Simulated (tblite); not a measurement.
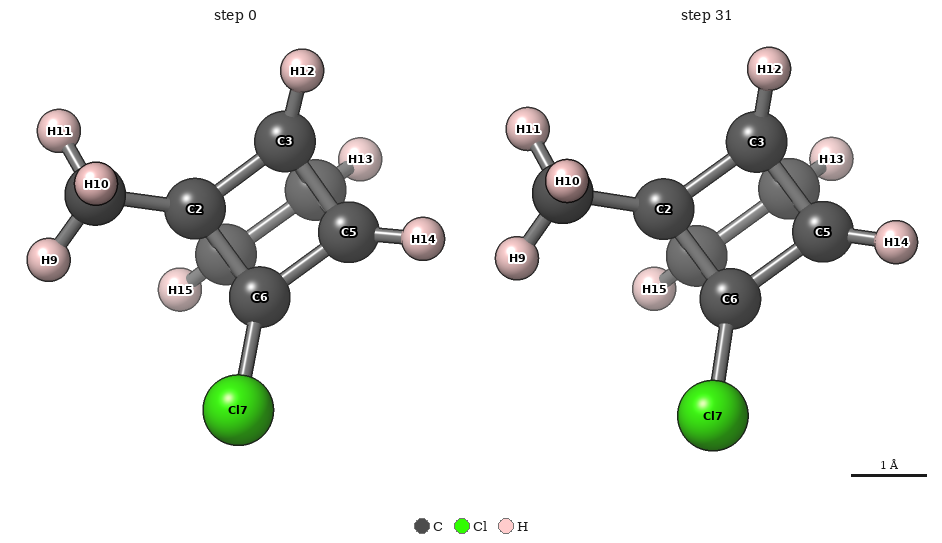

The structure of C$_{7}$H$_{7}$Cl before (left) and after (right) a relaxation, at one scale.

Style: ball-and-stick. Shown at a tilt.

These are results of tblite, GFN2-xTB geometry optimisation, gas phase, not measurements. 

Q: Summarise the run.

A: The largest moves after the best rigid fit, 0.097 Å, are those of Cl and H atoms. By element the largest moves are H 0.097 Å, Cl 0.097 Å, C 0.059 Å. Some distances before and after: C–Cl 1.666 → 1.726 Å, C–C 1.488 → 1.539 Å, C–C 1.514 → 1.547 Å, C–C 1.457 → 1.488 Å. Among the angles between lasting bonds that change: C–C–H 135.1° → 131.2°, C–C–H 127.2° → 130.6°, C–C–H 135.3° → 132.0°. After 31 geometry steps the energy has fallen by 0.272 eV. Cost: 0.41 s on 1 thread of Intel(R) Xeon(R) Platinum 8488C (shared host).
